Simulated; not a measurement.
C48H18S16 (SMILES c1cc2sc(-c3cc4sc(-c5cc6sc(-c7cc8sc(-c9cc%10sc(-c%11cc%12sc(-c%13cc%14sc(-c%15cc%16sccc%16s%15)cc%14s%13)cc%12s%11)cc%10s9)cc8s7)cc6s5)cc4s3)cc2s1), 82 atoms.

Geometry: PBE-D4/def2-SVP.

Method: RKS PBE0-D4/def2-SVP.

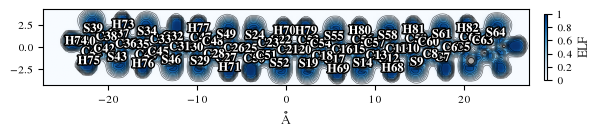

C48H18S16 (SMILES c1cc2sc(-c3cc4sc(-c5cc6sc(-c7cc8sc(-c9cc%10sc(-c%11cc%12sc(-c%13cc%14sc(-c%15cc%16sccc%16s%15)cc%14s%13)cc%12s%11)cc%10s9)cc8s7)cc6s5)cc4s3)cc2s1). ELF on the plane of atoms C54, C53 and H79. Grey discs cover the atomic cores.

Interpret the plot.

Atoms in the plane: C, S and H.
C–C (1.39 Å): the ELF peaks at about 0.90 between the atoms (a covalent bond).
C–S (1.74 Å): the ELF peaks at about 0.95 between the atoms (a covalent bond).
C–H (1.10 Å): the ELF climbs to about 1 towards the hydrogen, as it does in any bond to H; an ordinary covalent bond to hydrogen.
C–C (1.44 Å): the ELF peaks at about 0.95 between the atoms: a covalent bond.
The ELF also peaks beside S46, S29, S9, S43, S4, S49, S24, S55, S58, S61, S34 and S64, away from the bonds: lone-pair regions.

Cost: a run of the PBE0-D4/def2-SVP single point behind this (82 atoms in its input) took 10 s of wall time on one NVIDIA H100 GPU, with 11 threads of AMD EPYC 7R13. The host was shared, so the time is rough. The program was a development build.
